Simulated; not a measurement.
**Molecular dynamics, with input and output: BHClF$_{2}$ (part 1 of 3)**

BHClF$_{2}$, multiplicity 2, computed with UHF/6-31G*.

It belongs to a series of runs on one base structure; here: dynamics from the highest image of the converged band. Figures and captions count atoms from 1; the log counts them from 0 in places.

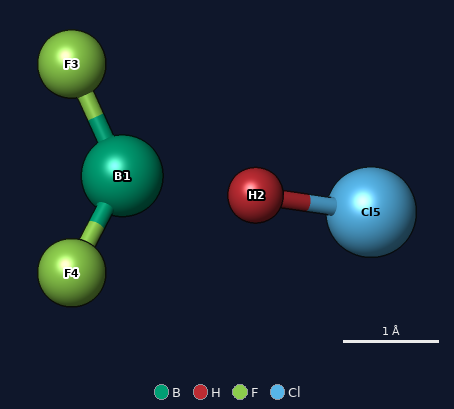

The structure as given in the input (ball-and-stick view, seen at a tilt; atoms are numbered from 1 in the order of the input).

**The input**
```yaml
crystal:
  periodic: [false, false, false]
  atoms:
    - { symbol: B, position_ang: [2.0e-06, -0.001089, -0.040256] }
    - { symbol: H, position_ang: [1.0e-06, 0.001324, 1.586026] }
    - { symbol: F, position_ang: [1.134478, -0.001975, -0.6555] }
    - { symbol: F, position_ang: [-1.134476, -0.001954, -0.655496] }
    - { symbol: Cl, position_ang: [-6.0e-06, 0.003694, 2.995224] }
magnetization:
  spin_polarized: true
  initial_magnetization: 1
basis:
  gaussian: { orbitals: "6-31G*" }
hamiltonian:
  xc: hf
md:
  timestep: 0.5
  n_steps: 200
  ensemble: nve
  temperature: 300.0
  initial_velocities: maxwell_boltzmann
  seed: 2474
```

Command:
```bash
dft run input.yaml --threads 1 --pin off --max-ram 2048MiB --backend cpu --events-out ev --progress --plain --runs-dir out
```

**Log**
```
Engine: dft, aarch64-unknown-linux-gnu
Functional definition: HF
  exchange = exact_x
  correlation = 0
650 factors; integrals over basis functions are off by at most 7.7e-4 eV
mean field evaluation 1: about -18600.7657 eV, gradient 2.3e1 eV
mean field evaluation 2: about -18600.8011 eV, gradient 2.3e1 eV
mean field evaluation 4: about -18603.3395 eV, gradient 2.6e0 eV
mean field evaluation 8: about -18603.4209 eV, gradient 1.5e-1 eV
mean field -18603.42139978 eV, -683.6631265899 hartree, gradient 4.5e-5 eV, S^2 0.776107; 0 other end points of the search recorded, 0 dependent functions left out
the calculation of the forces begins
reference -18603.42139978 eV, -683.6631265899 hartree; 21, 20 occupied and 45, 46 virtual orbitals, 650 factors
md step     0: t =     0.00 fs  T =   300.0 K  F+E_penalty+E_count = -18603.42139978 eV  E_kin = 0.116334 eV  conserved = -18603.30506578 eV  (40 SCF iters)
these checks for a lower state are left out or cut short: starts, cluster_reference, orbital_swaps, neighbouring_geometries, increment
650 factors; integrals over basis functions are off by at most 7.7e-4 eV
mean field evaluation 16: about -18603.4208 eV, gradient 1.3e-3 eV
mean field -18603.42079021 eV, -683.6631041886 hartree, gradient 1.7e-5 eV, S^2 0.776045; 0 other end points of the search recorded, 0 dependent functions left out
the calculation of the forces begins
reference -18603.42079021 eV, -683.6631041886 hartree; 21, 20 occupied and 45, 46 virtual orbitals, 650 factors
md step     1: t =     0.50 fs  T =   298.4 K  F+E_penalty+E_count = -18603.42079021 eV  E_kin = 0.115727 eV  conserved = -18603.30506336 eV  (33 SCF iters)
[... from here on the SCF iterations and repeated set-up lines of each step are left out, up to the last step ...]
md step     2: t =     1.00 fs  T =   293.8 K  F+E_penalty+E_count = -18603.41900298 eV  E_kin = 0.113946 eV  conserved = -18603.30505714 eV  (33 SCF iters)
md step     3: t =     1.50 fs  T =   286.5 K  F+E_penalty+E_count = -18603.41613591 eV  E_kin = 0.111088 eV  conserved = -18603.30504761 eV  (32 SCF iters)
md step     4: t =     2.00 fs  T =   276.7 K  F+E_penalty+E_count = -18603.41234004 eV  E_kin = 0.107305 eV  conserved = -18603.30503544 eV  (32 SCF iters)
md step     5: t =     2.50 fs  T =   265.1 K  F+E_penalty+E_count = -18603.40780885 eV  E_kin = 0.102787 eV  conserved = -18603.30502141 eV  (32 SCF iters)
md step     6: t =     3.00 fs  T =   252.1 K  F+E_penalty+E_count = -18603.40276632 eV  E_kin = 0.097760 eV  conserved = -18603.30500627 eV  (32 SCF iters)
md step     7: t =     3.50 fs  T =   238.4 K  F+E_penalty+E_count = -18603.39745456 eV  E_kin = 0.092464 eV  conserved = -18603.30499074 eV  (34 SCF iters)
md step     8: t =     4.00 fs  T =   224.7 K  F+E_penalty+E_count = -18603.39212256 eV  E_kin = 0.087147 eV  conserved = -18603.30497554 eV  (34 SCF iters)
md step     9: t =     4.50 fs  T =   211.6 K  F+E_penalty+E_count = -18603.38701577 eV  E_kin = 0.082055 eV  conserved = -18603.30496091 eV  (33 SCF iters)
md step    10: t =     5.00 fs  T =   199.7 K  F+E_penalty+E_count = -18603.38236937 eV  E_kin = 0.077422 eV  conserved = -18603.30494720 eV  (34 SCF iters)
md step    11: t =     5.50 fs  T =   189.5 K  F+E_penalty+E_count = -18603.37840382 eV  E_kin = 0.073469 eV  conserved = -18603.30493440 eV  (33 SCF iters)
md step    12: t =     6.00 fs  T =   181.6 K  F+E_penalty+E_count = -18603.37532509 eV  E_kin = 0.070403 eV  conserved = -18603.30492204 eV  (33 SCF iters)
md step    13: t =     6.50 fs  T =   176.4 K  F+E_penalty+E_count = -18603.37333088 eV  E_kin = 0.068422 eV  conserved = -18603.30490921 eV  (34 SCF iters)
md step    14: t =     7.00 fs  T =   174.7 K  F+E_penalty+E_count = -18603.37262442 eV  E_kin = 0.067730 eV  conserved = -18603.30489445 eV  (34 SCF iters)
md step    15: t =     7.50 fs  T =   176.8 K  F+E_penalty+E_count = -18603.37343852 eV  E_kin = 0.068563 eV  conserved = -18603.30487521 eV  (34 SCF iters)
md step    16: t =     8.00 fs  T =   183.7 K  F+E_penalty+E_count = -18603.37607498 eV  E_kin = 0.071227 eV  conserved = -18603.30484763 eV  (34 SCF iters)
md step    17: t =     8.50 fs  T =   196.4 K  F+E_penalty+E_count = -18603.38096519 eV  E_kin = 0.076159 eV  conserved = -18603.30480606 eV  (35 SCF iters)
md step    18: t =     9.00 fs  T =   216.7 K  F+E_penalty+E_count = -18603.38876076 eV  E_kin = 0.084019 eV  conserved = -18603.30474204 eV  (36 SCF iters)
md step    19: t =     9.50 fs  T =   247.1 K  F+E_penalty+E_count = -18603.40046638 eV  E_kin = 0.095822 eV  conserved = -18603.30464416 eV  (36 SCF iters)
md step    20: t =    10.00 fs  T =   291.7 K  F+E_penalty+E_count = -18603.41762427 eV  E_kin = 0.113126 eV  conserved = -18603.30449820 eV  (36 SCF iters)
md step    21: t =    10.50 fs  T =   356.5 K  F+E_penalty+E_count = -18603.44254820 eV  E_kin = 0.138258 eV  conserved = -18603.30429046 eV  (38 SCF iters)
md step    22: t =    11.00 fs  T =   450.1 K  F+E_penalty+E_count = -18603.47856039 eV  E_kin = 0.174541 eV  conserved = -18603.30401916 eV  (44 SCF iters)
md step    23: t =    11.50 fs  T =   583.7 K  F+E_penalty+E_count = -18603.53006375 eV  E_kin = 0.226341 eV  conserved = -18603.30372282 eV  (54 SCF iters)
md step    24: t =    12.00 fs  T =   769.8 K  F+E_penalty+E_count = -18603.60204294 eV  E_kin = 0.298509 eV  conserved = -18603.30353421 eV  (45 SCF iters)
md step    25: t =    12.50 fs  T =  1017.3 K  F+E_penalty+E_count = -18603.69823532 eV  E_kin = 0.394494 eV  conserved = -18603.30374169 eV  (49 SCF iters)
md step    26: t =    13.00 fs  T =  1321.2 K  F+E_penalty+E_count = -18603.81711536 eV  E_kin = 0.512332 eV  conserved = -18603.30478365 eV  (66 SCF iters)
md step    27: t =    13.50 fs  T =  1647.3 K  F+E_penalty+E_count = -18603.94583682 eV  E_kin = 0.638782 eV  conserved = -18603.30705498 eV  (58 SCF iters)
md step    28: t =    14.00 fs  T =  1919.7 K  F+E_penalty+E_count = -18604.05493737 eV  E_kin = 0.744420 eV  conserved = -18603.31051784 eV  (58 SCF iters)
md step    29: t =    14.50 fs  T =  2025.5 K  F+E_penalty+E_count = -18604.09967106 eV  E_kin = 0.785436 eV  conserved = -18603.31423490 eV  (58 SCF iters)
md step    30: t =    15.00 fs  T =  1854.9 K  F+E_penalty+E_count = -18604.03528040 eV  E_kin = 0.719292 eV  conserved = -18603.31598811 eV  (56 SCF iters)
md step    31: t =    15.50 fs  T =  1387.3 K  F+E_penalty+E_count = -18603.85081864 eV  E_kin = 0.537977 eV  conserved = -18603.31284162 eV  (56 SCF iters)
md step    32: t =    16.00 fs  T =   786.1 K  F+E_penalty+E_count = -18603.60923506 eV  E_kin = 0.304852 eV  conserved = -18603.30438350 eV  (59 SCF iters)
md step    33: t =    16.50 fs  T =   382.4 K  F+E_penalty+E_count = -18603.44496209 eV  E_kin = 0.148273 eV  conserved = -18603.29668920 eV  (51 SCF iters)
md step    34: t =    17.00 fs  T =   449.9 K  F+E_penalty+E_count = -18603.47221578 eV  E_kin = 0.174452 eV  conserved = -18603.29776366 eV  (49 SCF iters)
md step    35: t =    17.50 fs  T =   951.7 K  F+E_penalty+E_count = -18603.67539206 eV  E_kin = 0.369051 eV  conserved = -18603.30634090 eV  (61 SCF iters)
md step    36: t =    18.00 fs  T =  1578.4 K  F+E_penalty+E_count = -18603.92595572 eV  E_kin = 0.612089 eV  conserved = -18603.31386717 eV  (58 SCF iters)
md step    37: t =    18.50 fs  T =  2024.9 K  F+E_penalty+E_count = -18604.10101574 eV  E_kin = 0.785203 eV  conserved = -18603.31581240 eV  (55 SCF iters)
md step    38: t =    19.00 fs  T =  2170.0 K  F+E_penalty+E_count = -18604.15507954 eV  E_kin = 0.841469 eV  conserved = -18603.31361009 eV  (57 SCF iters)
md step    39: t =    19.50 fs  T =  2055.4 K  F+E_penalty+E_count = -18604.10719532 eV  E_kin = 0.797045 eV  conserved = -18603.31014988 eV  (62 SCF iters)
md step    40: t =    20.00 fs  T =  1788.0 K  F+E_penalty+E_count = -18604.00056704 eV  E_kin = 0.693367 eV  conserved = -18603.30719964 eV  (63 SCF iters)
md step    41: t =    20.50 fs  T =  1468.9 K  F+E_penalty+E_count = -18603.87492586 eV  E_kin = 0.569622 eV  conserved = -18603.30530344 eV  (63 SCF iters)
md step    42: t =    21.00 fs  T =  1166.4 K  F+E_penalty+E_count = -18603.75665410 eV  E_kin = 0.452311 eV  conserved = -18603.30434301 eV  (185 SCF iters)
md step    43: t =    21.50 fs  T =   916.5 K  F+E_penalty+E_count = -18603.65936633 eV  E_kin = 0.355382 eV  conserved = -18603.30398443 eV  (64 SCF iters)
md step    44: t =    22.00 fs  T =   733.2 K  F+E_penalty+E_count = -18603.58822364 eV  E_kin = 0.284308 eV  conserved = -18603.30391581 eV  (52 SCF iters)
md step    45: t =    22.50 fs  T =   619.7 K  F+E_penalty+E_count = -18603.54424841 eV  E_kin = 0.240319 eV  conserved = -18603.30392896 eV  (46 SCF iters)
md step    46: t =    23.00 fs  T =   576.0 K  F+E_penalty+E_count = -18603.52728963 eV  E_kin = 0.223375 eV  conserved = -18603.30391500 eV  (47 SCF iters)
md step    47: t =    23.50 fs  T =   602.8 K  F+E_penalty+E_count = -18603.53760624 eV  E_kin = 0.233769 eV  conserved = -18603.30383742 eV  (45 SCF iters)
md step    48: t =    24.00 fs  T =   703.2 K  F+E_penalty+E_count = -18603.57641090 eV  E_kin = 0.272694 eV  conserved = -18603.30371690 eV  (51 SCF iters)
md step    49: t =    24.50 fs  T =   881.8 K  F+E_penalty+E_count = -18603.64557315 eV  E_kin = 0.341936 eV  conserved = -18603.30363738 eV  (54 SCF iters)
md step    50: t =    25.00 fs  T =  1141.5 K  F+E_penalty+E_count = -18603.74639925 eV  E_kin = 0.442637 eV  conserved = -18603.30376251 eV  (60 SCF iters)
md step    51: t =    25.50 fs  T =  1477.5 K  F+E_penalty+E_count = -18603.87727039 eV  E_kin = 0.572934 eV  conserved = -18603.30433618 eV  (61 SCF iters)
md step    52: t =    26.00 fs  T =  1868.4 K  F+E_penalty+E_count = -18604.03017067 eV  E_kin = 0.724536 eV  conserved = -18603.30563432 eV  (59 SCF iters)
md step    53: t =    26.50 fs  T =  2266.7 K  F+E_penalty+E_count = -18604.18684188 eV  E_kin = 0.878984 eV  conserved = -18603.30785763 eV  (57 SCF iters)
md step    54: t =    27.00 fs  T =  2592.5 K  F+E_penalty+E_count = -18604.31628049 eV  E_kin = 1.005334 eV  conserved = -18603.31094647 eV  (57 SCF iters)
md step    55: t =    27.50 fs  T =  2739.8 K  F+E_penalty+E_count = -18604.37668550 eV  E_kin = 1.062457 eV  conserved = -18603.31422845 eV  (56 SCF iters)
md step    56: t =    28.00 fs  T =  2607.8 K  F+E_penalty+E_count = -18604.32721579 eV  E_kin = 1.011268 eV  conserved = -18603.31594762 eV  (57 SCF iters)
md step    57: t =    28.50 fs  T =  2170.9 K  F+E_penalty+E_count = -18604.15528611 eV  E_kin = 0.841817 eV  conserved = -18603.31346915 eV  (59 SCF iters)
md step    58: t =    29.00 fs  T =  1565.6 K  F+E_penalty+E_count = -18603.91293078 eV  E_kin = 0.607096 eV  conserved = -18603.30583433 eV  (60 SCF iters)
md step    59: t =    29.50 fs  T =  1097.0 K  F+E_penalty+E_count = -18603.72311498 eV  E_kin = 0.425381 eV  conserved = -18603.29773394 eV  (60 SCF iters)
md step    60: t =    30.00 fs  T =  1056.8 K  F+E_penalty+E_count = -18603.70683861 eV  E_kin = 0.409810 eV  conserved = -18603.29702880 eV  (51 SCF iters)
md step    61: t =    30.50 fs  T =  1470.2 K  F+E_penalty+E_count = -18603.87452124 eV  E_kin = 0.570125 eV  conserved = -18603.30439598 eV  (61 SCF iters)
md step    62: t =    31.00 fs  T =  2074.5 K  F+E_penalty+E_count = -18604.11678675 eV  E_kin = 0.804442 eV  conserved = -18603.31234458 eV  (55 SCF iters)
md step    63: t =    31.50 fs  T =  2557.1 K  F+E_penalty+E_count = -18604.30706264 eV  E_kin = 0.991577 eV  conserved = -18603.31548583 eV  (55 SCF iters)
md step    64: t =    32.00 fs  T =  2757.1 K  F+E_penalty+E_count = -18604.38344817 eV  E_kin = 1.069166 eV  conserved = -18603.31428267 eV  (54 SCF iters)
md step    65: t =    32.50 fs  T =  2679.1 K  F+E_penalty+E_count = -18604.35021037 eV  E_kin = 1.038891 eV  conserved = -18603.31131985 eV  (56 SCF iters)
md step    66: t =    33.00 fs  T =  2410.4 K  F+E_penalty+E_count = -18604.24312653 eV  E_kin = 0.934716 eV  conserved = -18603.30841089 eV  (58 SCF iters)
md step    67: t =    33.50 fs  T =  2051.4 K  F+E_penalty+E_count = -18604.10171201 eV  E_kin = 0.795484 eV  conserved = -18603.30622831 eV  (62 SCF iters)
md step    68: t =    34.00 fs  T =  1682.7 K  F+E_penalty+E_count = -18603.95730405 eV  E_kin = 0.652498 eV  conserved = -18603.30480567 eV  (64 SCF iters)
md step    69: t =    34.50 fs  T =  1359.4 K  F+E_penalty+E_count = -18603.83112526 eV  E_kin = 0.527165 eV  conserved = -18603.30396023 eV  (64 SCF iters)
md step    70: t =    35.00 fs  T =  1115.9 K  F+E_penalty+E_count = -18603.73620470 eV  E_kin = 0.432711 eV  conserved = -18603.30349416 eV  (79 SCF iters)
md step    71: t =    35.50 fs  T =   971.4 K  F+E_penalty+E_count = -18603.67993607 eV  E_kin = 0.376673 eV  conserved = -18603.30326335 eV  (79 SCF iters)
md step    72: t =    36.00 fs  T =   935.8 K  F+E_penalty+E_count = -18603.66606100 eV  E_kin = 0.362872 eV  conserved = -18603.30318886 eV  (56 SCF iters)
md step    73: t =    36.50 fs  T =  1012.3 K  F+E_penalty+E_count = -18603.69578690 eV  E_kin = 0.392535 eV  conserved = -18603.30325192 eV  (56 SCF iters)
md step    74: t =    37.00 fs  T =  1198.0 K  F+E_penalty+E_count = -18603.76805834 eV  E_kin = 0.464571 eV  conserved = -18603.30348773 eV  (58 SCF iters)
md step    75: t =    37.50 fs  T =  1483.0 K  F+E_penalty+E_count = -18603.87905642 eV  E_kin = 0.575074 eV  conserved = -18603.30398239 eV  (60 SCF iters)
md step    76: t =    38.00 fs  T =  1846.7 K  F+E_penalty+E_count = -18604.02097759 eV  E_kin = 0.716105 eV  conserved = -18603.30487247 eV  (62 SCF iters)
md step    77: t =    38.50 fs  T =  2253.4 K  F+E_penalty+E_count = -18604.18015460 eV  E_kin = 0.873823 eV  conserved = -18603.30633205 eV  (63 SCF iters)
md step    78: t =    39.00 fs  T =  2646.7 K  F+E_penalty+E_count = -18604.33482777 eV  E_kin = 1.026319 eV  conserved = -18603.30850924 eV  (90 SCF iters)
md step    79: t =    39.50 fs  T =  2945.9 K  F+E_penalty+E_count = -18604.45369586 eV  E_kin = 1.142354 eV  conserved = -18603.31134170 eV  (64 SCF iters)
md step    80: t =    40.00 fs  T =  3053.4 K  F+E_penalty+E_count = -18604.49820268 eV  E_kin = 1.184030 eV  conserved = -18603.31417246 eV  (62 SCF iters)
md step    81: t =    40.50 fs  T =  2885.2 K  F+E_penalty+E_count = -18604.43410893 eV  E_kin = 1.118808 eV  conserved = -18603.31530140 eV  (63 SCF iters)
md step    82: t =    41.00 fs  T =  2437.6 K  F+E_penalty+E_count = -18604.25756997 eV  E_kin = 0.945243 eV  conserved = -18603.31232726 eV  (99 SCF iters)
md step    83: t =    41.50 fs  T =  1863.7 K  F+E_penalty+E_count = -18604.02748141 eV  E_kin = 0.722722 eV  conserved = -18603.30475968 eV  (108 SCF iters)
md step    84: t =    42.00 fs  T =  1463.7 K  F+E_penalty+E_count = -18603.86506417 eV  E_kin = 0.567593 eV  conserved = -18603.29747104 eV  (105 SCF iters)
md step    85: t =    42.50 fs  T =  1499.9 K  F+E_penalty+E_count = -18603.87921798 eV  E_kin = 0.581645 eV  conserved = -18603.29757260 eV  (101 SCF iters)
md step    86: t =    43.00 fs  T =  1968.8 K  F+E_penalty+E_count = -18604.06843215 eV  E_kin = 0.763478 eV  conserved = -18603.30495387 eV  (104 SCF iters)
md step    87: t =    43.50 fs  T =  2604.1 K  F+E_penalty+E_count = -18604.32226330 eV  E_kin = 1.009817 eV  conserved = -18603.31244626 eV  (66 SCF iters)
md step    88: t =    44.00 fs  T =  3107.4 K  F+E_penalty+E_count = -18604.52030859 eV  E_kin = 1.204996 eV  conserved = -18603.31531274 eV  (104 SCF iters)
md step    89: t =    44.50 fs  T =  3329.1 K  F+E_penalty+E_count = -18604.60511972 eV  E_kin = 1.290974 eV  conserved = -18603.31414603 eV  (98 SCF iters)
md step    90: t =    45.00 fs  T =  3274.5 K  F+E_penalty+E_count = -18604.58113734 eV  E_kin = 1.269792 eV  conserved = -18603.31134498 eV  (100 SCF iters)
md step    91: t =    45.50 fs  T =  3026.7 K  F+E_penalty+E_count = -18604.48229974 eV  E_kin = 1.173709 eV  conserved = -18603.30859081 eV  (97 SCF iters)
md step    92: t =    46.00 fs  T =  2681.9 K  F+E_penalty+E_count = -18604.34644559 eV  E_kin = 1.039990 eV  conserved = -18603.30645579 eV  (66 SCF iters)
```

Cost: the run behind this (5 atoms in its input) took 4.7 min of wall time on one thread of Arm Neoverse V2, with a peak memory of 0.15 GiB. The host was shared, and the program was a development build.
